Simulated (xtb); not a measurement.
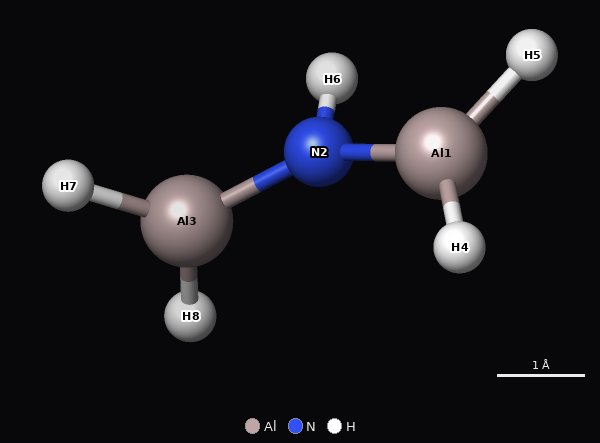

Fig. 1: The structure as given in the input (ball-and-stick view, seen at a tilt; atoms are numbered from 1 in the order of the input). Sticks mark near contacts. Bond lengths as drawn: Al–H 1.54 Å, Al–N 1.81 Å and H–N 1.03 Å.

Al$_{2}$NH$_{5}$: geometry relaxation (part 1 of 3)

Al$_{2}$NH$_{5}$, computed with GFN2-xTB, GBSA solvent thf (xtb 6.7.1).

The geometry was optimised with GFN2-xTB.

What the program printed
```
* xtb version 6.7.1
   ID    Z sym.   atoms
    1   13 al     1, 3
    2    7 n      2
    3    1 h      4-8

           -------------------------------------------------
          |                Calculation Setup                |
           -------------------------------------------------

          program call               : xtb mol.coord --input detailed.inp --gbsa thf --opt -P 1
          coordinate file            : mol.coord
          omp threads                :                     1

########################################################################
[WARNING] Please study the warnings concerning your input carefully
-1- readin_getIntValue: could not parse 'vtight'
########################################################################

           -------------------------------------------------
          |                 G F N 2 - x T B                 |
           -------------------------------------------------

      * Hamiltonian:
        H0-scaling (s, p, d)           1.850000    2.230000    2.230000
        zeta-weighting                 0.500000
      * Dispersion:
        s8                             2.700000
        a1                             0.520000
        a2                             5.000000
        s9                             5.000000
      * Repulsion:
        kExp                           1.500000    1.000000
        rExp                           1.000000
      * Coulomb:
        alpha                          2.000000
        third order                    shell-resolved
        anisotropic                    true
        a3                             3.000000
        a5                             4.000000
        cn-shift                       1.200000
        cn-exp                         4.000000
        max-rad                        5.000000

      * Solvation model:               GBSA
        Solvent                        thf
        Parameter file                 internal GFN2-xTB/GBSA
        Dielectric constant                7.6000E+00
        Reference state                gsolv [1 M gas/solution]
        Free energy shift                  3.3994E-03 Eh       2.1331E+00 kcal/mol
        Temperature                        2.9815E+02 K
        Density                            8.8300E-01 kg/L
        Solvent mass                       7.2106E+01 g/mol
        Interaction kernel             Still
        Born radius scaling (c1)           1.5128E+00
        Born radii integrator          GBOBC
        Born offset                        6.0704E-04 a0       1.1471E-03 AA
        H-bond correction              true
        Ion screening                  false
        Surface tension                    1.0000E-05 Eh       1.5569E+01 dyn/cm
        Grid points                               230 per atom

          ...................................................
          :                      SETUP                      :
          :.................................................:
          :  # basis functions                  29          :
          :  # atomic orbitals                  27          :
          :  # shells                           13          :
          :  # electrons                        16          :
          :  max. iterations                   250          :
          :  Hamiltonian                  GFN2-xTB          :
          :  restarted?                      false          :
          :  GBSA solvation                   true          :
          :  PC potential                    false          :
          :  electronic temp.          300.0000000     K    :
          :  accuracy                    1.0000000          :
          :  -> integral cutoff          0.2500000E+02      :
          :  -> integral neglect         0.1000000E-07      :
          :  -> SCF convergence          0.1000000E-05 Eh   :
          :  -> wf. convergence          0.1000000E-03 e    :
          :  Broyden damping             0.4000000          :
          :  net charge                          0          :
          :  unpaired electrons                  0          :
          ...................................................

 iter      E             dE          RMSdq      gap      omega  full diag
   1     -7.6250653 -0.762507E+01  0.238E+01    3.97       0.0  T
   2     -7.7090897 -0.840244E-01  0.143E+01    4.70       1.0  T
   3     -7.6943126  0.147772E-01  0.552E+00    4.02       1.0  T
   4     -7.7320376 -0.377251E-01  0.171E+00    4.75       1.0  T
   5     -7.7357334 -0.369579E-02  0.856E-01    4.88       1.0  T
   6     -7.7360774 -0.344033E-03  0.478E-01    4.74       1.0  T
   7     -7.7364845 -0.407047E-03  0.443E-02    4.79       1.0  T
   8     -7.7364842  0.314752E-06  0.430E-02    4.79       1.0  T
   9     -7.7364844 -0.275917E-06  0.366E-02    4.79       1.0  T
  10     -7.7364866 -0.213955E-05  0.656E-03    4.79       5.4  T
  11     -7.7364867 -0.813187E-07  0.166E-03    4.79      21.3  T
  12     -7.7364867 -0.258659E-08  0.563E-04    4.79      62.7  T
  13     -7.7364867 -0.367488E-09  0.189E-04    4.79     186.6  T

   *** convergence criteria satisfied after 13 iterations ***

         #    Occupation            Energy/Eh            Energy/eV
      -------------------------------------------------------------
         1        2.0000           -0.5939704             -16.1628
         2        2.0000           -0.5262851             -14.3209
         3        2.0000           -0.5163883             -14.0516
         4        2.0000           -0.4727772             -12.8649
         5        2.0000           -0.4276707             -11.6375
         6        2.0000           -0.4252882             -11.5727
         7        2.0000           -0.4208717             -11.4525
         8        2.0000           -0.4164385             -11.3319 (HOMO)
         9                         -0.2405807              -6.5465 (LUMO)
        10                         -0.2353181              -6.4033
        11                         -0.2075090              -5.6466
        12                         -0.2041276              -5.5546
        13                         -0.1839571              -5.0057
       ...                                ...                  ...
        27                          1.0902320              29.6667
      -------------------------------------------------------------
                  HL-Gap            0.1758579 Eh            4.7853 eV
             Fermi-level           -0.3285096 Eh           -8.9392 eV

 SCC (total)                   0 d,  0 h,  0 min,  0.015 sec
 SCC setup                      ...        0 min,  0.001 sec (  3.339%)
 Dispersion                     ...        0 min,  0.000 sec (  0.446%)
 classical contributions        ...        0 min,  0.000 sec (  0.225%)
 integral evaluation            ...        0 min,  0.002 sec ( 12.577%)
 iterations                     ...        0 min,  0.009 sec ( 60.168%)
 molecular gradient             ...        0 min,  0.003 sec ( 21.709%)
 printout                       ...        0 min,  0.000 sec (  1.314%)

         :::::::::::::::::::::::::::::::::::::::::::::::::::::
         ::                     SUMMARY                     ::
         :::::::::::::::::::::::::::::::::::::::::::::::::::::
         :: total energy              -7.668407403710 Eh    ::
         :: total w/o Gsasa/hb        -7.657919124384 Eh    ::
         :: gradient norm              0.007389516864 Eh/a0 ::
         :: HOMO-LUMO gap              4.785335910872 eV    ::
         ::.................................................::
         :: SCC energy                -7.736486076532 Eh    ::
         :: -> isotropic ES            0.067167000886 Eh    ::
         :: -> anisotropic ES          0.012060152195 Eh    ::
         :: -> anisotropic XC         -0.013349011446 Eh    ::
         :: -> dispersion             -0.003825232586 Eh    ::
         :: -> Gsolv                  -0.011828233106 Eh    ::
         ::    -> Gelec               -0.001339953780 Eh    ::
         ::    -> Gsasa               -0.008828911992 Eh    ::
         ::    -> Ghb                 -0.005058732391 Eh    ::
         ::    -> Gshift               0.003399365057 Eh    ::
         :: repulsion energy           0.068078672822 Eh    ::
         :: add. restraining           0.000000000000 Eh    ::
         :: total charge               0.000000000000 e     ::
         :::::::::::::::::::::::::::::::::::::::::::::::::::::

      -----------------------------------------------------------
     |                   =====================                   |
     |                        A N C O P T                        |
     |                   =====================                   |
     |               Approximate Normal Coordinate               |
     |                Rational Function Optimizer                |
      -----------------------------------------------------------
      -----------------------------------------------------------
     |                   =====================                   |
     |                        A N C O P T                        |
     |                   =====================                   |
     |               Approximate Normal Coordinate               |
     |                Rational Function Optimizer                |
      -----------------------------------------------------------

          ...................................................
          :                      SETUP                      :
          :.................................................:
          :   optimization level            normal          :
          :   max. optcycles                   200          :
          :   ANC micro-cycles                  20          :
          :   degrees of freedom                18          :
          :.................................................:
          :   RF solver                   davidson          :
          :   write xtbopt.log                true          :
          :   linear?                        false          :
          :   energy convergence         0.5000000E-05 Eh   :
          :   grad. convergence          0.1000000E-02 Eh/α :
          :   maxmium RF displ.          1.0000000          :
          :   Hlow (freq-cutoff)         0.1000000E-01      :
          :   Hmax (freq-cutoff)         5.0000000          :
          :   S6 in model hess.         20.0000000          :
          ...................................................

generating ANC from exact Hessian ...
Using Lindh-Hessian (1995)
 Shifting diagonal of input Hessian by    1.0144874785073241E-002
 Lowest  eigenvalues of input Hessian
    0.010000    0.000000    0.000000    0.000000    0.000000    0.000000
    0.000000    0.010682    0.011580    0.013858    0.018719    0.022068
    0.022678    0.029089    0.039095    0.068586    0.118635    0.152688
 Highest eigenvalues
    0.268180    0.460081    0.476030    0.552115    1.132068    1.241802

........................................................................
.............................. CYCLE    1 ..............................
........................................................................

 iter      E             dE          RMSdq      gap      omega  full diag
   1     -7.7364867 -0.773649E+01  0.229E-05    4.79       0.0  T
   2     -7.7364867 -0.122924E-11  0.909E-06    4.79    3890.1  T
   3     -7.7364867 -0.497380E-13  0.102E-05    4.79    3480.8  T
     SCC iter.                  ...        0 min,  0.003 sec
     gradient                   ...        0 min,  0.003 sec
 * total energy  :    -7.6684074 Eh     change       -0.5308909E-10 Eh
   gradient norm :     0.0073891 Eh/α   predicted     0.0000000E+00 (-100.00%)
   displ. norm   :     0.1040349 α      lambda       -0.3081240E-03
   maximum displ.:     0.0822283 α      in ANC's #7, #3, #6, ...

........................................................................
.............................. CYCLE    2 ..............................
........................................................................

 iter      E             dE          RMSdq      gap      omega  full diag
   1     -7.7359661 -0.773597E+01  0.823E-01    4.74       0.0  T
   2     -7.7360355 -0.694027E-04  0.590E-01    4.74       1.0  T
   3     -7.7360140  0.214979E-04  0.141E-01    4.77       1.0  T
   4     -7.7360402 -0.261753E-04  0.109E-01    4.75       1.0  T
   5     -7.7360459 -0.578042E-05  0.133E-02    4.75       2.7  T
   6     -7.7360460 -0.479714E-07  0.292E-03    4.75      12.1  T
   7     -7.7360460 -0.209366E-08  0.134E-03    4.75      26.4  T
   8     -7.7360460 -0.724300E-09  0.419E-04    4.75      84.4  T
   9     -7.7360460 -0.442348E-10  0.190E-04    4.75     185.9  T
     SCC iter.                  ...        0 min,  0.004 sec
     gradient                   ...        0 min,  0.003 sec
 * total energy  :    -7.6685399 Eh     change       -0.1325254E-03 Eh
   gradient norm :     0.0029757 Eh/α   predicted    -0.1557299E-03 (  17.51%)
   displ. norm   :     0.0709218 α      lambda       -0.1420440E-03
   maximum displ.:     0.0450493 α      in ANC's #3, #7, #6, ...
```

The xtb run behind this (8 atoms in its input) took 0.21 s on one thread of Intel Xeon at 2.5 GHz (Skylake/Cascade Lake). Command: `xtb mol.coord --input detailed.inp --gbsa thf --opt -P 1 > xtb.out 2> xtb.err`. The host was shared with other jobs.
